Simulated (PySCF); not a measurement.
```xyz
10
charge 0, multiplicity 1
B    -1.4614   -0.2686    0.1281
O    -0.6415   -1.2993   -0.2166
C     0.7199   -0.7915   -0.2738
C     0.5700    0.7092    0.0939
O    -0.7731    0.9518    0.2533
H    -2.5808   -0.3529    0.5931
H     1.3897   -1.3614    0.4485
H     1.0921   -1.0093   -1.3023
H     0.9599    0.8687    1.1005
H     0.9749    1.4749   -0.5828
```

Geometry: a frame of a GFN2-xTB molecular-dynamics simulation, not a minimum.

What structure does this define?

The molecule is C₂H₅BO₂. Its SMILES string is `B1OCCO1`. Independent rings (smallest set): 1 of 5 members. Among its groups: B–H bond. Coordination, clear cases only: 2 O bent; 2 C tetrahedral.

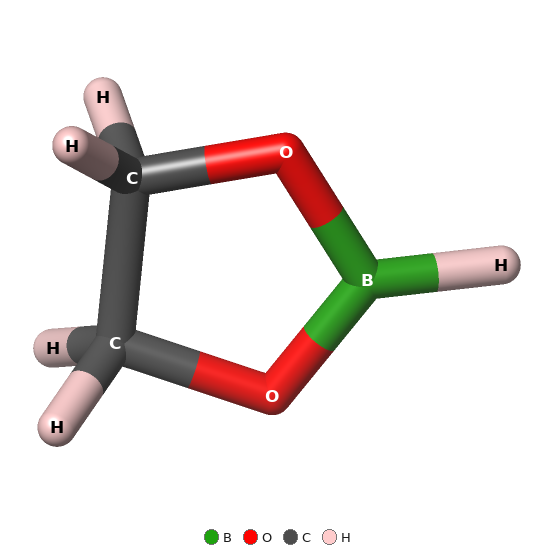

Timing: the PBE0/pcSseg-1 NMR shielding run behind this (10 atoms in its input) needed 16 s (wall time) on one thread (processor not recorded).
